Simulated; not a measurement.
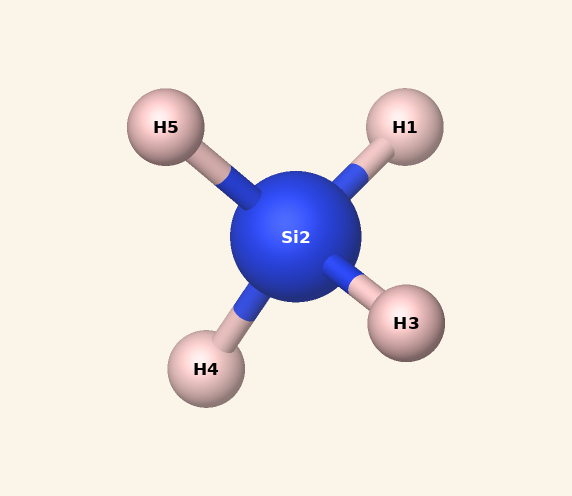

The atoms are numbered. The geometry was computed by an optimisation with PBE0-D4/def2-TZVP.

How are the neighbours of atom 2 arranged?

Answer. Si2 has 4 neighbours (H1 at 1.48, H3 at 1.49, H4 at 1.48, H5 at 1.48 Å); the arrangement is tetrahedral.

Timing: the PBE0-D4/def2-TZVP relaxation behind this (5 atoms in its input) took 1.7 s of wall time on 4 threads of Intel Xeon at 2.5 GHz. The host was shared, and the program was a development build.
